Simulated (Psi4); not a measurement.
# C4H6 (1-butyne): B2PLYP/def2-TZVP (density fitting, density fitting for correlation, sweep point 7)

Aim: the vertical ionisation energy of C4H6 (1-butyne) at B2PLYP/def2-TZVP (density fitting, density fitting for correlation, sweep point 7), from 2 runs. Input form: a Python script.

The results are computed with Psi4 1.11.

4 further runs of the same task are left out: 4 set aside as unsound or not needed.

### Step 1. The structure to begin with

C4H6 has 10 atoms, charge 0, and is taken as a singlet. As SMILES, `C#CCC`. The coordinates come from a PBE0-D4/def2-TZVP relaxation.

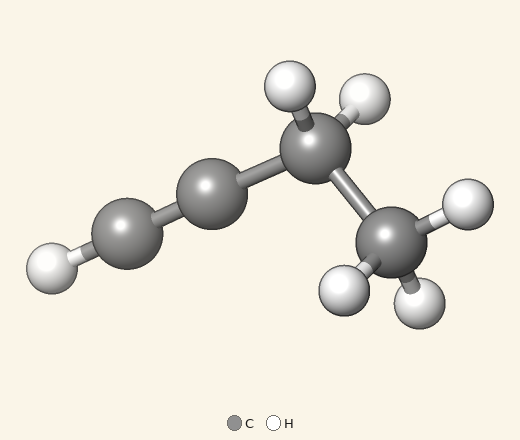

Viewed from a chosen angle; carbon grey, hydrogen white.

### Step 2. The energy at B2PLYP/def2-TZVP (density fitting, density fitting for correlation, sweep point 7)

File calc.py:

```python
import psi4

psi4.set_memory(1600000000)
psi4.set_num_threads(1)
psi4.core.set_output_file('c4h6.out', False)

molecule = psi4.geometry("""
C     -0.710750     1.680210    -1.381330
C     -0.058400     0.889370    -0.756470
C      0.705410    -0.079680     0.011620
C     -0.176980    -0.989860     0.861700
H     -1.283760     2.383410    -1.937480
H      1.308110    -0.680710    -0.677310
H      1.415170     0.455960     0.650710
H      0.435830    -1.700320     1.420050
H     -0.763300    -0.406590     1.573470
H     -0.871330    -1.551790     0.235040
symmetry c1
""")

options = {'basis': 'def2-TZVP', 'reference': 'rks', 'puream': True, 'scf_type': 'df', 'num_frozen_docc': 4, 'dft_radial_points': 150, 'dft_spherical_points': 974}
psi4.set_options(options)

result = psi4.energy('b2plyp', molecule=molecule)
print(f'b2plyp energy: {result:.10f} Eh')
```

On the command line:

```bash
$ python calc.py
```

c4h6.out (excerpt; [...] marks lines left out):

```text
[...]
  Running in c1 symmetry.
[...]
  Nuclear repulsion =  103.209979251937085
[...]
  Multiplicity = 1
[...]
  Nalpha       = 15
  Nbeta        = 15
[...]
    Number of basis functions: 160
[...]
   @DF-RKS iter   1:  -155.40502451779142   -6.00826e-01   4.39297e-03 DIIS/ADIIS
[...]
   @DF-RKS iter   8:  -155.66322751750641   -7.73962e-08   4.00245e-07 DIIS
[...]
    Orbital Energies [Eh]
    ---------------------
    Doubly Occupied:
       1A    -10.638240     2A    -10.614894     3A    -10.611499
       4A    -10.601937     5A     -0.920999     6A     -0.839960
       7A     -0.741999     8A     -0.607368     9A     -0.545286
      10A     -0.534102    11A     -0.468746    12A     -0.439198
      13A     -0.430024    14A     -0.319920    15A     -0.318748
[...]
  @DF-RKS Final Energy:  -155.66322751750641
   => Energetics <=
    Nuclear Repulsion Energy =            103.2099792519370851
    One-Electron Energy =                -412.2429896251820765
    Two-Electron Energy =                 164.8155264717491946
    DFT Exchange-Correlation Energy =     -11.4457436160105956
    Empirical Dispersion Energy =           0.0000000000000000
    VV10 Nonlocal Energy =                  0.0000000000000000
    Total Energy =                       -155.6632275175064137
[...]
 Multipole Moments:
 ------------------------------------------------------------------------------------
     Multipole            Electronic (a.u.)      Nuclear  (a.u.)        Total (a.u.)
 ------------------------------------------------------------------------------------
 L = 1.  Multiply by 2.5417464519 to convert [e a0] to [Debye]
 Dipole X            :         -0.3658024            0.5010480            0.1352457
 Dipole Y            :          2.8985344           -3.1222669           -0.2237325
 Dipole Z            :         -2.4514600            2.6319592            0.1804992
 Magnitude           :                                                    0.3176910
[...]
```

On the terminal:

```text
b2plyp energy: -155.8741049514 Eh
```

Wall time 76 s (1 thread of Intel Xeon at 2.70GHz, shared host); peak memory 1.5 GiB.

### Step 3. The doublet cation

File c4h6.py:

```python
import psi4

psi4.set_memory('1600 MB')
psi4.set_num_threads(1)
psi4.core.set_output_file('c4h6.out', False)

molecule = psi4.geometry("""
1 2
C     -0.710750     1.680210    -1.381330
C     -0.058400     0.889370    -0.756470
C      0.705410    -0.079680     0.011620
C     -0.176980    -0.989860     0.861700
H     -1.283760     2.383410    -1.937480
H      1.308110    -0.680710    -0.677310
H      1.415170     0.455960     0.650710
H      0.435830    -1.700320     1.420050
H     -0.763300    -0.406590     1.573470
H     -0.871330    -1.551790     0.235040
symmetry c1
""")

psi4.set_options({
    'reference': 'uks',
    'puream': True,
    'scf_type': 'df',
    'num_frozen_docc': 4,
    'dft_radial_points': 150,
    'dft_spherical_points': 974,
    'maxiter': 100,
})

E, wfn = psi4.energy("b2plyp/def2-TZVP", molecule=molecule, return_wfn=True)
print(f'total energy {E:.8f} hartree = {E * 27.211386:.5f} eV')
for k, v in sorted(psi4.core.scalar_variables().items()):
    print(f'{k:45s} {v:18.10f}')
```

On the command line:

```bash
$ python c4h6.py
```

c4h6.out (excerpt; [...] marks lines left out):

```text
[...]
  Running in c1 symmetry.
[...]
  Nuclear repulsion =  103.209979251937085
[...]
  Multiplicity = 2
[...]
  Nalpha       = 15
  Nbeta        = 14
[...]
    Number of basis functions: 160
[...]
   @DF-UKS iter   1:  -155.15112624916816   -3.46927e-01   3.37859e-03 DIIS/ADIIS
[...]
   @DF-UKS iter  10:  -155.30758776180301   -1.86398e-07   9.47965e-07 DIIS
[...]
   @S^2 Observed:                7.536708896E-01
[...]
    Orbital Energies [Eh]
    ---------------------
    Alpha Occupied:
       1A    -10.957285     2A    -10.945132     3A    -10.866069
       4A    -10.791642     5A     -1.224575     6A     -1.112920
       7A     -0.955750     8A     -0.893440     9A     -0.793072
      10A     -0.765982    11A     -0.693367    12A     -0.668387
      13A     -0.627606    14A     -0.611164    15A     -0.609994
    Alpha Virtual:
      16A     -0.189347    17A     -0.166306    18A     -0.098210
      19A     -0.076241    20A     -0.037624    21A     -0.030165
      22A     -0.025538    23A      0.001300    24A      0.009100
      25A      0.028075    26A      0.059344    27A      0.059576
[...]
  @DF-UKS Final Energy:  -155.30758776180301
   => Energetics <=
    Nuclear Repulsion Energy =            103.2099792519370851
    One-Electron Energy =                -404.6757620924552157
    Two-Electron Energy =                 157.4591315246163390
    DFT Exchange-Correlation Energy =     -11.3009364459011952
    Empirical Dispersion Energy =           0.0000000000000000
    VV10 Nonlocal Energy =                  0.0000000000000000
    Total Energy =                       -155.3075877618030063
[...]
 Multipole Moments:
 ------------------------------------------------------------------------------------
     Multipole            Electronic (a.u.)      Nuclear  (a.u.)        Total (a.u.)
 ------------------------------------------------------------------------------------
 L = 1.  Multiply by 2.5417464519 to convert [e a0] to [Debye]
 Dipole X            :         -0.6641475            0.5010480           -0.1630995
 Dipole Y            :          4.0371962           -3.1222669            0.9149292
 Dipole Z            :         -3.4022979            2.6319592           -0.7703386
 Magnitude           :                                                    1.2071117
[...]
```

The script printed:

```text
total energy -155.49873705 hartree = -4231.33616 eV
B2PLYP DOUBLE-HYBRID CORRECTION ENERGY             -0.1911492865
B2PLYP TOTAL ENERGY                              -155.4987370483
CURRENT ENERGY                                   -155.4987370483
CURRENT REFERENCE ENERGY                         -155.3075877618
DD SOLVATION ENERGY                                 0.0000000000
DFT FUNCTIONAL TOTAL ENERGY                      -155.3075877618
DFT TOTAL ENERGY                                 -155.4987370483
DFT VV10 ENERGY                                     0.0000000000
DFT XC ENERGY                                     -11.3009364459
DOUBLE-HYBRID CORRECTION ENERGY                    -0.1911492865
GRID ELECTRONS ALPHA                               15.0000000250
GRID ELECTRONS BETA                                14.0000000283
GRID ELECTRONS TOTAL                               29.0000000533
NUCLEAR REPULSION ENERGY                          103.2099792519
ONE-ELECTRON ENERGY                              -404.6757620925
PCM POLARIZATION ENERGY                             0.0000000000
PE ENERGY                                           0.0000000000
SCF ITERATION ENERGY                             -155.3075877618
SCF ITERATIONS                                     10.0000000000
SCF TOTAL ENERGY                                 -155.3075877618
TWO-ELECTRON ENERGY                               157.4591315246
XC GRID RADIAL POINTS                             150.0000000000
XC GRID SPHERICAL POINTS                          974.0000000000
XC GRID TOTAL POINTS                          1376842.0000000000
```

Wall time 2.4 min (1 thread of Intel Xeon at 2.70GHz, shared host); peak memory 1.5 GiB.

### Step 4. Summary of results

At B2PLYP/def2-TZVP (density fitting, density fitting for correlation, sweep point 7), 4 core orbitals frozen:

| quantity | value |
| --- | --- |
| singlet C4H6: total energy | -155.87410 Eh |
| singlet C4H6: HOMO energy (SCF part's orbitals) | -8.67 eV |
| singlet C4H6: LUMO energy (SCF part's orbitals) | 1.94 eV |
| singlet C4H6: HOMO–LUMO gap (SCF part's orbitals) | 10.61 eV |
| doublet cation: total energy | -155.49874 Eh |
| doublet cation: HOMO energy (SCF part's orbitals) (highest over α and β) | -16.37 eV |
| doublet cation: LUMO energy (SCF part's orbitals) (lowest over α and β) | -10.72 eV |
| doublet cation: ⟨S²⟩ | 0.754 |
| vertical ionisation energy (to the doublet cation) | 10.214 eV |

In words: Removing an electron at fixed nuclei costs 10.21 eV (986 kJ/mol). −ε(HOMO) before ionisation, 8.67 eV, is 1.54 eV below this ionisation energy.
